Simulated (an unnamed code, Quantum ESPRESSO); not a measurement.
# B chain with one bond drawn out by 0.3 Å: ballistic transmission, part 2 of 4

Wanted: the transmission near the Fermi level and the conductance of this junction: B chain with one bond drawn out by 0.3 Å.

Quantum ESPRESSO 7.5; plane-wave DFT, PBE, GBRV ultrasoft pseudopotentials; cross-check by the unnamed code with PAW datasets.

So far. Step 2 (SCF with pw.x): The run needed 21 iterations to bring the estimated error under 1e-07 Ry; the largest force on any atom, held or free, is 4.13 eV/Å.

### Step 3. The open system

Level of this step: transmission by pwcond, lead and junction from one cell; plane-wave DFT, PBE, GBRV ultrasoft pseudopotentials (Quantum ESPRESSO).

prefixt takes both regions from one run: the lead from 0 to bdl, the scattering region from bdl to bds (units of alat). ikind = 1 puts the same lead on both sides. The program's T_tot counts both spins in a run without spin; the tables below give T per spin.

The input, cond.in:

```
&inputcond
  outdir = './out'
  prefixt = 'scf'
  tran_file = 'cond.dat'
  bdl = 0.6200000000
  bds = 2.5200000000
  ikind = 1
  ewind = 4.0
  epsproj = 1e-05
  nz1 = 7
  energy0 = 2.0
  denergy = -0.1
/
1
  0.00000000 0.00000000 1.00000000
41
```

On the command line:

```sh
$ OMP_NUM_THREADS=1 mpirun -n 2 pwcond.x -in cond.in > cond.out
```

What it wrote:

```text
[banner, memory and clock lines left out]
Program PWCOND v.7.5 starts

          URL

     ./out/scf.save/

     IMPORTANT: XC functional enforced from input :
     Exchange-correlation= PBE
                           (   1   4   3   4   0   0   0)
     Any further DFT definition will be discarded
     Please, verify this is what you really want

     negative rho (up, down):  1.850E-06 0.000E+00
     Reading collected, re-writing distributed wavefunctions

===== INPUT FILE containing all the regions =====

     GEOMETRY:

     lattice parameter (alat)  =      14.1729  a.u.
     the volume                =    7174.3231 (a.u.)^3
     the cross section         =     200.8724 (a.u.)^2
     l of the unit cell        =       2.5200 (alat)
     number of atoms/cell      =           12
     number of atomic types    =            1

     crystal axes: (cart. coord. in units of alat)
               a(1) = (  1.0000  0.0000  0.0000 )
               a(2) = (  0.0000  1.0000  0.0000 )
               a(3) = (  0.0000  0.0000  2.5200 )

   Cartesian axes

     site n.     atom                  positions (alat units)
          1        B      tau(  1)=(  0.5000  0.5000  2.5200  )
          2        B      tau(  2)=(  0.5000  0.5000  0.2067  )
          3        B      tau(  3)=(  0.5000  0.5000  0.4133  )
          4        B      tau(  4)=(  0.5000  0.5000  0.6200  )
          5        B      tau(  5)=(  0.5000  0.5000  0.8267  )
          6        B      tau(  6)=(  0.5000  0.5000  1.0333  )
          7        B      tau(  7)=(  0.5000  0.5000  1.2800  )
          8        B      tau(  8)=(  0.5000  0.5000  1.4867  )
          9        B      tau(  9)=(  0.5000  0.5000  1.6933  )
         10        B      tau( 10)=(  0.5000  0.5000  1.9000  )
         11        B      tau( 11)=(  0.5000  0.5000  2.1067  )
         12        B      tau( 12)=(  0.5000  0.5000  2.3133  )

     nr1s                      =           54
     nr2s                      =           54
     nr3s                      =          135
     nr1sx                     =           54
     nr2sx                     =           54
     nr3sx                     =          135
     nr1                       =           60
     nr2                       =           60
     nr3                       =          150
     nr1x                      =           60
     nr2x                      =           60
     nr3x                      =          150

 _______________________________
  Radii of nonlocal spheres:

     type       ibeta     ang. mom.          radius (alat units)
       B          1         0                    0.0882
       B          2         0                    0.0882
       B          3         1                    0.0882
       B          4         1                    0.0882
----- General information -----

--- T calc. with identical leads (ikind=1) ---

     nrx                       =           54
     nry                       =           54
     nz1                       =            7

     energy0               =         2.0E+00
     denergy               =        -1.0E-01
     nenergy               =         41
     ecut2d                =         3.4E+01
     ewind                 =         4.0E+00
     epsproj               =         1.0E-05

     number of k_|| points=    1
                       cryst. coord.
        k(    1) = (   0.0000000   0.0000000), wk =   1.0000000
----- Information about left/right lead -----

     nocros                   =            8
     noins                    =           16
     norb                     =           32
     norbf                    =           80
     nrz                      =           33

      iorb      type   ibeta   ang. mom.   m       position (alat)
        1        1       1        0        1   taunew(   1)=(  0.5000  0.5000  0.0000)
        2        1       2        0        1   taunew(   2)=(  0.5000  0.5000  0.0000)
        3        1       3        1        1   taunew(   3)=(  0.5000  0.5000  0.0000)
        4        1       3        1        2   taunew(   4)=(  0.5000  0.5000  0.0000)
        5        1       3        1        3   taunew(   5)=(  0.5000  0.5000  0.0000)
        6        1       4        1        1   taunew(   6)=(  0.5000  0.5000  0.0000)
        7        1       4        1        2   taunew(   7)=(  0.5000  0.5000  0.0000)
        8        1       4        1        3   taunew(   8)=(  0.5000  0.5000  0.0000)
        9        1       1        0        1   taunew(   9)=(  0.5000  0.5000  0.2067)
       10        1       2        0        1   taunew(  10)=(  0.5000  0.5000  0.2067)
       11        1       3        1        1   taunew(  11)=(  0.5000  0.5000  0.2067)
       12        1       3        1        2   taunew(  12)=(  0.5000  0.5000  0.2067)
       13        1       3        1        3   taunew(  13)=(  0.5000  0.5000  0.2067)
       14        1       4        1        1   taunew(  14)=(  0.5000  0.5000  0.2067)
       15        1       4        1        2   taunew(  15)=(  0.5000  0.5000  0.2067)
       16        1       4        1        3   taunew(  16)=(  0.5000  0.5000  0.2067)
       17        1       1        0        1   taunew(  17)=(  0.5000  0.5000  0.4133)
       18        1       2        0        1   taunew(  18)=(  0.5000  0.5000  0.4133)
       19        1       3        1        1   taunew(  19)=(  0.5000  0.5000  0.4133)
       20        1       3        1        2   taunew(  20)=(  0.5000  0.5000  0.4133)
       21        1       3        1        3   taunew(  21)=(  0.5000  0.5000  0.4133)
       22        1       4        1        1   taunew(  22)=(  0.5000  0.5000  0.4133)
       23        1       4        1        2   taunew(  23)=(  0.5000  0.5000  0.4133)
       24        1       4        1        3   taunew(  24)=(  0.5000  0.5000  0.4133)
       25        1       1        0        1   taunew(  25)=(  0.5000  0.5000  0.6200)
       26        1       2        0        1   taunew(  26)=(  0.5000  0.5000  0.6200)
       27        1       3        1        1   taunew(  27)=(  0.5000  0.5000  0.6200)
       28        1       3        1        2   taunew(  28)=(  0.5000  0.5000  0.6200)
       29        1       3        1        3   taunew(  29)=(  0.5000  0.5000  0.6200)
       30        1       4        1        1   taunew(  30)=(  0.5000  0.5000  0.6200)
       31        1       4        1        2   taunew(  31)=(  0.5000  0.5000  0.6200)
       32        1       4        1        3   taunew(  32)=(  0.5000  0.5000  0.6200)
    k slab    z(k)  z(k+1)     crossing(iorb=1,norb)
    1   0.0000 0.0188 0.0188   11111111000000000000000000000000
    2   0.0188 0.0376 0.0188   11111111000000000000000000000000
[...]
76   1.3971 1.4157 0.0186   00000000000000000000000000000000000000000000000000000000111111110000000000000000
   77   1.4157 1.4343 0.0186   00000000000000000000000000000000000000000000000000000000111111110000000000000000
   78   1.4343 1.4529 0.0186   00000000000000000000000000000000000000000000000000000000111111110000000000000000
   79   1.4529 1.4716 0.0186   00000000000000000000000000000000000000000000000000000000111111110000000000000000
   80   1.4716 1.4902 0.0186   00000000000000000000000000000000000000000000000000000000111111110000000000000000
   81   1.4902 1.5088 0.0186   00000000000000000000000000000000000000000000000000000000111111110000000000000000
   82   1.5088 1.5275 0.0186   00000000000000000000000000000000000000000000000000000000111111110000000000000000
   83   1.5275 1.5461 0.0186   00000000000000000000000000000000000000000000000000000000111111110000000000000000
   84   1.5461 1.5647 0.0186   00000000000000000000000000000000000000000000000000000000111111110000000000000000
   85   1.5647 1.5833 0.0186   00000000000000000000000000000000000000000000000000000000111111110000000000000000
   86   1.5833 1.6020 0.0186   00000000000000000000000000000000000000000000000000000000000000000000000000000000
   87   1.6020 1.6206 0.0186   00000000000000000000000000000000000000000000000000000000000000001111111100000000
   88   1.6206 1.6392 0.0186   00000000000000000000000000000000000000000000000000000000000000001111111100000000
   89   1.6392 1.6578 0.0186   00000000000000000000000000000000000000000000000000000000000000001111111100000000
   90   1.6578 1.6765 0.0186   00000000000000000000000000000000000000000000000000000000000000001111111100000000
   91   1.6765 1.6951 0.0186   00000000000000000000000000000000000000000000000000000000000000001111111100000000
   92   1.6951 1.7137 0.0186   00000000000000000000000000000000000000000000000000000000000000001111111100000000
   93   1.7137 1.7324 0.0186   00000000000000000000000000000000000000000000000000000000000000001111111100000000
   94   1.7324 1.7510 0.0186   00000000000000000000000000000000000000000000000000000000000000001111111100000000
   95   1.7510 1.7696 0.0186   00000000000000000000000000000000000000000000000000000000000000001111111100000000
   96   1.7696 1.7882 0.0186   00000000000000000000000000000000000000000000000000000000000000001111111100000000
   97   1.7882 1.8069 0.0186   00000000000000000000000000000000000000000000000000000000000000000000000000000000
   98   1.8069 1.8255 0.0186   00000000000000000000000000000000000000000000000000000000000000000000000011111111
   99   1.8255 1.8441 0.0186   00000000000000000000000000000000000000000000000000000000000000000000000011111111
  100   1.8441 1.8627 0.0186   00000000000000000000000000000000000000000000000000000000000000000000000011111111
  101   1.8627 1.8814 0.0186   00000000000000000000000000000000000000000000000000000000000000000000000011111111
  102   1.8814 1.9000 0.0186   00000000000000000000000000000000000000000000000000000000000000000000000011111111
 ngper, shell number =          545          70
 ngper, n2d =          545          97
---  E-Ef =    2.0000000  k =    0.0000000   0.0000000
---  ie =          1  ik =          1
 Nchannels of the left tip =            2
 Right moving states:
   k1(2pi/a)   k2(2pi/a)   E-Ef (eV)
  -0.3396288   0.0000002   2.0000000
  -0.3396288   0.0000002   2.0000000
 Left moving states:
   k1(2pi/a)   k2(2pi/a)   E-Ef (eV)
   0.3396288   0.0000002   2.0000000
   0.3396288   0.0000002   2.0000000

 to transmit
 Band j to band i transmissions and reflections:
    j         i     |T_ij|^2    |R_ij|^2

    1 -->     1     0.85929     0.00001
    1 -->     2     0.00000     0.14070
   Total T_j, R_j =    0.85929  0.14071

    2 -->     1     0.00000     0.14070
    2 -->     2     0.85929     0.00001
   Total T_j, R_j =    0.85929  0.14071

E-Ef(ev), T(x2 spins) =    2.0000000   3.4371486
---  E-Ef =    1.9000000  k =    0.0000000   0.0000000
---  ie =          2  ik =          1
 Nchannels of the left tip =            2
 Right moving states:
   k1(2pi/a)   k2(2pi/a)   E-Ef (eV)
  -0.3512655   0.0000002   1.9000000
  -0.3512655   0.0000002   1.9000000
 Left moving states:
   k1(2pi/a)   k2(2pi/a)   E-Ef (eV)
   0.3512655   0.0000002   1.9000000
   0.3512655   0.0000002   1.9000000

 to transmit
 Band j to band i transmissions and reflections:
    j         i     |T_ij|^2    |R_ij|^2

    1 -->     1     0.85781     0.00003
    1 -->     2     0.00000     0.14216
   Total T_j, R_j =    0.85781  0.14219

    2 -->     1     0.00000     0.14216
    2 -->     2     0.85781     0.00003
   Total T_j, R_j =    0.85781  0.14219

E-Ef(ev), T(x2 spins) =    1.9000000   3.4312334
---  E-Ef =    1.8000000  k =    0.0000000   0.0000000
---  ie =          3  ik =          1
 Nchannels of the left tip =            2
 Right moving states:
   k1(2pi/a)   k2(2pi/a)   E-Ef (eV)
  -0.3631059   0.0000002   1.8000000
  -0.3631059   0.0000002   1.8000000
 Left moving states:
   k1(2pi/a)   k2(2pi/a)   E-Ef (eV)
   0.3631059   0.0000002   1.8000000
   0.3631059   0.0000002   1.8000000

 to transmit
 Band j to band i transmissions and reflections:
    j         i     |T_ij|^2    |R_ij|^2

    1 -->     1     0.85624     0.00005
    1 -->     2     0.00000     0.14371
   Total T_j, R_j =    0.85624  0.14376

    2 -->     1     0.00000     0.14371
    2 -->     2     0.85624     0.00005
   Total T_j, R_j =    0.85624  0.14376

E-Ef(ev), T(x2 spins) =    1.8000000   3.4249494
[... further energies and points left out ...]
---  E-Ef =   -1.8000000  k =    0.0000000   0.0000000
---  ie =         39  ik =          1
 Nchannels of the left tip =            0
 Right moving states:
   k1(2pi/a)   k2(2pi/a)   E-Ef (eV)
 Left moving states:
   k1(2pi/a)   k2(2pi/a)   E-Ef (eV)

 to transmit
          E-Ef(ev), T =   -1.8000000   0.0000000
---  E-Ef =   -1.9000000  k =    0.0000000   0.0000000
---  ie =         40  ik =          1
 Nchannels of the left tip =            0
 Right moving states:
   k1(2pi/a)   k2(2pi/a)   E-Ef (eV)
 Left moving states:
   k1(2pi/a)   k2(2pi/a)   E-Ef (eV)

 to transmit
          E-Ef(ev), T =   -1.9000000   0.0000000
---  E-Ef =   -2.0000000  k =    0.0000000   0.0000000
---  ie =         41  ik =          1
 Nchannels of the left tip =            0
 Right moving states:
   k1(2pi/a)   k2(2pi/a)   E-Ef (eV)
 Left moving states:
   k1(2pi/a)   k2(2pi/a)   E-Ef (eV)

 to transmit
          E-Ef(ev), T =   -2.0000000   0.0000000
   T_tot     2.00000      0.34371E+01
   T_tot     1.90000      0.34312E+01
   T_tot     1.80000      0.34249E+01
   T_tot     1.70000      0.34190E+01
   T_tot     1.60000      0.34143E+01
   T_tot     1.50000      0.34119E+01
   T_tot     1.40000      0.34130E+01
   T_tot     1.30000      0.34189E+01
   T_tot     1.20000      0.34307E+01
   T_tot     1.10000      0.34497E+01
   T_tot     1.00000      0.34768E+01
   T_tot     0.90000      0.35129E+01
   T_tot     0.80000      0.35622E+01
   T_tot     0.70000      0.35826E+01
   T_tot     0.60000      0.36459E+01
   T_tot     0.50000      0.37019E+01
   T_tot     0.40000      0.37536E+01
   T_tot     0.30000      0.37965E+01
   T_tot     0.20000      0.38251E+01
   T_tot     0.10000      0.38344E+01
   T_tot    -0.00000      0.38206E+01
   T_tot    -0.10000      0.37822E+01
   T_tot    -0.20000      0.37205E+01
   T_tot    -0.30000      0.36399E+01
   T_tot    -0.40000      0.35476E+01
   T_tot    -0.50000      0.34516E+01
   T_tot    -0.60000      0.33484E+01
   T_tot    -0.70000      0.31538E+01
   T_tot    -0.80000      0.23204E+01
   T_tot    -0.90000      0.00000E+00
   T_tot    -1.00000      0.00000E+00
   T_tot    -1.10000      0.00000E+00
   T_tot    -1.20000      0.00000E+00
   T_tot    -1.30000      0.00000E+00
   T_tot    -1.40000      0.00000E+00
   T_tot    -1.50000      0.00000E+00
   T_tot    -1.60000      0.00000E+00
   T_tot    -1.70000      0.00000E+00
   T_tot    -1.80000      0.00000E+00
   T_tot    -1.90000      0.00000E+00
   T_tot    -2.00000      0.00000E+00

Note: The following floating-point exceptions are signalling: IEEE_UNDERFLOW_FLAG
Note: The following floating-point exceptions are signalling: IEEE_UNDERFLOW_FLAG
```

This step gave:

| Quantity | Value |
| --- | --- |
| lead channels at the Fermi level, one spin | 2 |
| transmission at the Fermi level, one spin | 1.910 |
| conductance | 1.910 G₀ |

Per spin. The open channels by energy, zero at the Fermi level:

```
energy (eV)  open channels
      -2.00              0
      -1.80              0
      -1.50              0
      -1.30              0
      -1.10              0
      -0.80              2
      -0.60              2
      -0.40              2
      -0.10              2
       0.00              2
       0.10              2
       0.40              2
       0.60              2
       0.80              2
       1.10              2
       1.30              2
       1.50              2
       1.80              2
       2.00              2
```

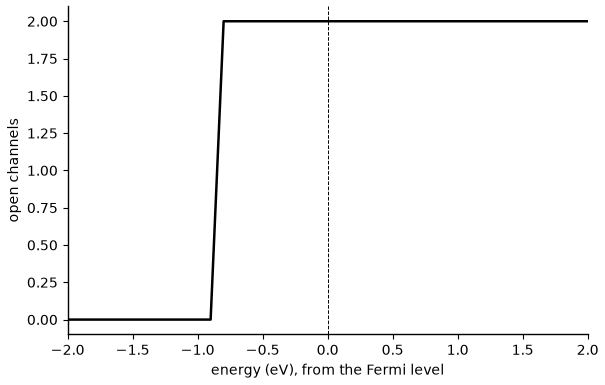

Open channels, plotted against energy.

Per spin. Table of transmission by energy, zero at the Fermi level:

```
energy (eV)  transmission
      -2.00             0
      -1.70             0
      -1.40             0
      -1.10             0
      -0.80          1.16
      -0.50          1.73
      -0.20          1.86
       0.00          1.91
       0.10          1.92
       0.20          1.91
       0.50          1.85
       0.80          1.78
       1.10          1.72
       1.40          1.71
       1.70          1.71
       2.00          1.72
```

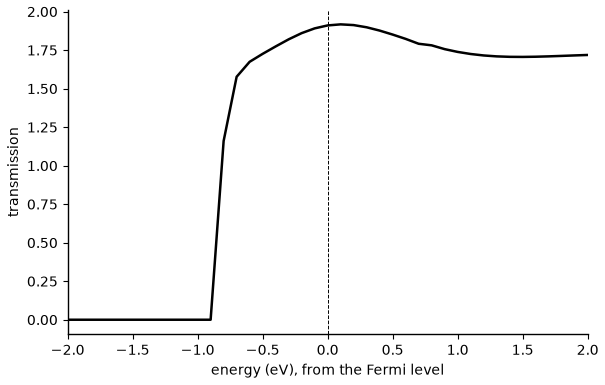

Transmission, plotted against energy.

At no point does T exceed the number of channels.

(Continued in part 3 of 4.)

[Logs are printed without paths, hosts, clocks, repeated set-up lines and the standing remarks that a program may print on its own settings, such as how far it seeks lower states.]

[Hosts, paths, dates, database ids (printed as entryN), source tags and the programs' standing remarks are cut or masked in the printed files.]

[Maps of the electrostatic potential energy from the unnamed code leave out the sawtooth potential of an applied field or a dipole correction, so their vacuum need not be flat; planar profiles and work functions include it.]
